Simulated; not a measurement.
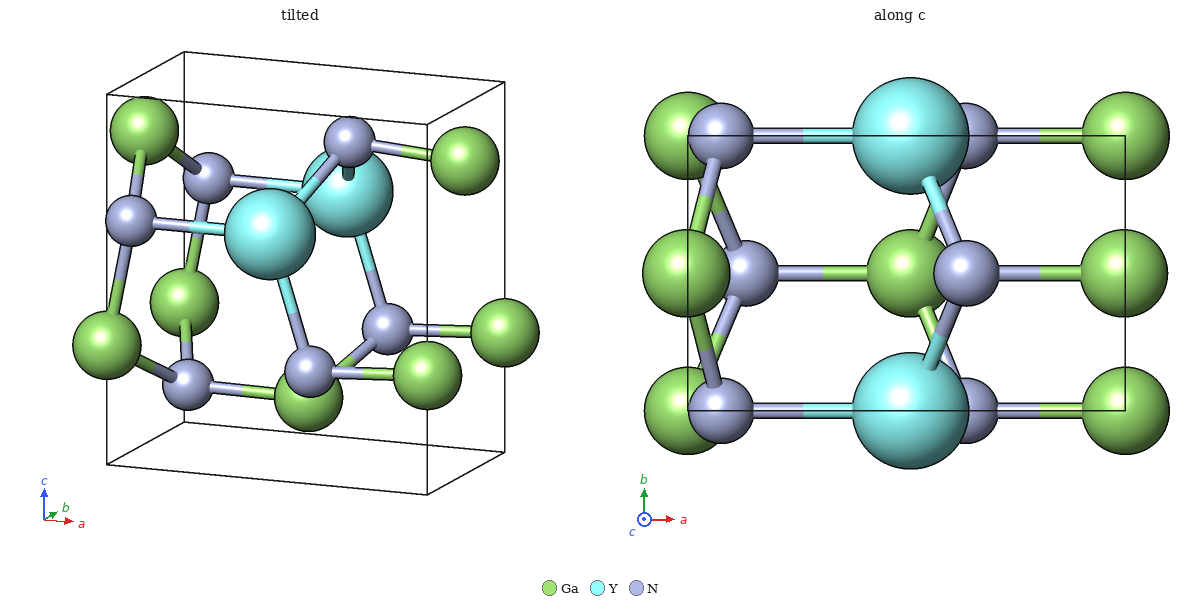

We look at a ball-and-stick model of the crystal slightly off an axis and along the c axis. The box is the conventional unit cell; atoms on or close to its faces, edges and corners are drawn wherever they repeat.

YGa3N4, space group Pm (No. 6), a = 5.304 Å, b = 3.332 Å, c = 5.851 Å, α = 90.00°, β = 90.70°, γ = 90.00°. Origin of the cell: a structure type filled with these elements by a generator (whether the compound takes this form wasn't checked). Earlier steps of the study may have refined or changed the cell and positions. It was the input of a calculation with the program.

This one geometry was computed with an electronic-structure code (DFT, plane waves, PAW) at five levels of theory: PBE, PBE0, r2SCAN, PBE with spin-orbit coupling and HSE06. It was relaxed beforehand with r2SCAN.

Which level gives the highest pressure at this volume, and what does that say about its equilibrium volume?

Highest: PBE (4.3 GPa) and PBE with spin-orbit coupling (4.3 GPa), which points to the largest equilibrium volume. Lowest, with the smallest volume: PBE0 (-0.5 GPa), r2SCAN (0.0 GPa) and HSE06 (-0.4 GPa). Levels within 0.5 GPa of each other can't be told apart.

How does the band gap change with the level of theory?

PBE: a gap of 1.30 eV, indirect; PBE with spin-orbit coupling: a gap of 1.30 eV, indirect; r2SCAN: a gap of 1.67 eV, indirect; HSE06: a gap of 2.52 eV, indirect; PBE0: a gap of 3.22 eV, indirect.

Collect the results in a table.

| level | cutoff (eV) | k-mesh of the run's cell | gap (eV) | pressure (GPa) |
| --- | --- | --- | --- | --- |
| PBE | 420 | 6×8×4 | 1.30 | 4.3 |
| PBE0 | 420 | 4×4×4 | 3.22 | -0.5 |
| r2SCAN | 500 | 6×8×4 | 1.67 | 0.0 |
| PBE with spin-orbit coupling | 420 | 6×8×4 | 1.30 | 4.3 |
| HSE06 | 420 | 4×4×4 | 2.52 | -0.4 |

Gaps are taken on the k-mesh, the band path or extra points of each run.

Run times: 5 timed runs behind this (inputs of 8 atoms) took 13 s to 2.4 min of wall time each (median 78 s), on 4 threads of Arm Neoverse V2. Among them: PBE band structure, 13 s; r2SCAN single point, 21 s; PBE0 single point, 2.2 min; HSE06 single point, 2.4 min. Launch command: `dft run input.yaml --threads 4 --pin off --max-ram 6451MiB --backend cpu --events-out ev --progress --plain --runs-dir out`. The times give a sense of scale, and aren't a controlled comparison. The hosts were shared, so the times are rough. The program was a development build.
